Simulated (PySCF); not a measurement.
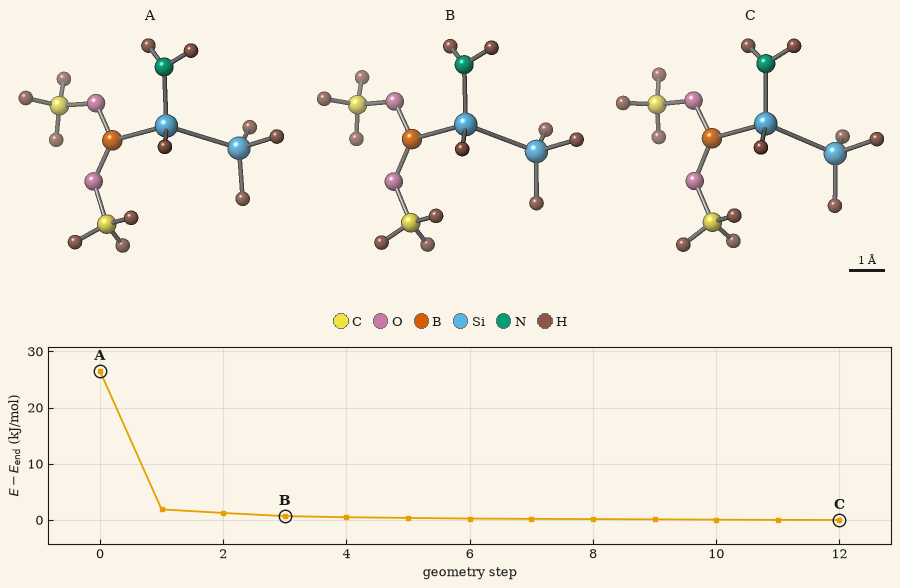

Frames of a relaxation of C$_{2}$H$_{12}$BNO$_{2}$Si$_{2}$, marked on the history of the run. Style: ball-and-stick. Shown from a free direction.

The start comes from GFN2-xTB. Its atoms were then displaced at random by about 0.01 Å.

Computed with PySCF 2.14.0, density-fitted response routines, PBE0-D3(BJ)/def2-SVP geometry optimisation, gas phase. 

### Describe the path.

Over 12 geometry steps the energy falls by 26.5 kJ/mol. The largest move after the best rigid fit is that of an H atom, 0.39 Å. Largest moves by element: H 0.39 Å, Si 0.20 Å, C 0.19 Å, N 0.13 Å, O 0.13 Å, B 0.06 Å. Some distances before and after: H–Si 1.437 → 1.499 Å, B–Si 1.978 → 2.034 Å, B–O 1.317 → 1.357 Å, H–Si 1.460 → 1.499 Å. Among the angles between lasting bonds that change: N–Si–H 101.2° → 111.5°, B–Si–Si 115.5° → 109.5°, B–O–C 127.0° → 123.3°. From step 0 to 3: an H atom moves most (0.23 Å), energy −25.8 kJ/mol. From step 3 to 12: an H atom moves most (0.22 Å), energy −0.69 kJ/mol.

```csv
step,"E − E(0), kJ/mol"
0,0.00
1,-24.63
2,-25.27
3,-25.83
4,-26.03
5,-26.15
6,-26.26
7,-26.32
8,-26.36
9,-26.40
10,-26.46
11,-26.50
12,-26.52
```

The PBE0-D3(BJ)/def2-SVP geometry optimisation behind this (20 atoms in its input) needed 3 min (wall time) on one thread of Arm Neoverse V2, with a peak memory of 0.88 GiB. The host was shared with other jobs, which can slow a run.
